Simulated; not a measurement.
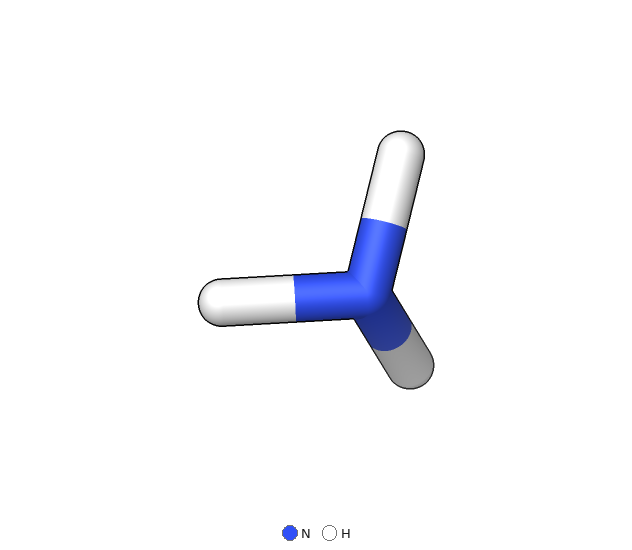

The geometry was computed by an optimisation with PBE0-D4/def2-TZVP. Method: RKS PBE0-D4/def2-TZVP.

What is the harmonic zero-point energy?

Answer. 90.5 kJ/mol.

Estimate the dipole moment.

Answer. 1.69 D.

Run time: a run of the PBE0-D4/def2-TZVP vibrational analysis behind this (4 atoms in its input) took 2 s on 4 threads of Arm Neoverse V2. The host was shared, and the program was a development build.
